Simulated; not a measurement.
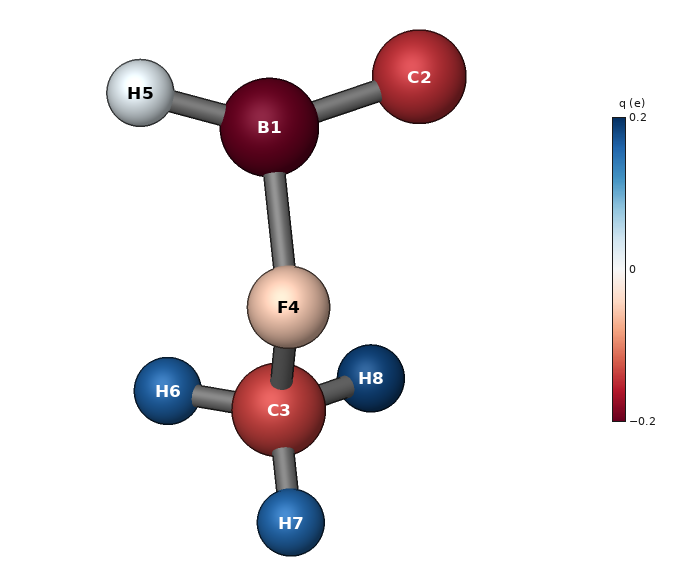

Atoms are coloured by their Mulliken charges. Computed geometry: PBE0-D4/def2-TZVP optimisation. No frequency run is at hand to confirm it as a minimum. Level of theory: RKS PBE0-D4/def2-TZVP.

List the Mulliken charges.

```
atom  value (e)
  B1      −0.20
  C2      −0.15
  C3      −0.14
  F4      −0.05
  H5       0.02
  H6       0.17
  H7       0.16
  H8       0.18
```

Mulliken values depend strongly on the basis set and can even reverse the polarity of a bond.

Timing: the PBE0-D4/def2-TZVP run behind this (8 atoms in its input) took 22 s on 2 threads of Arm Neoverse V1. The host was shared with other jobs. The program was a development build.
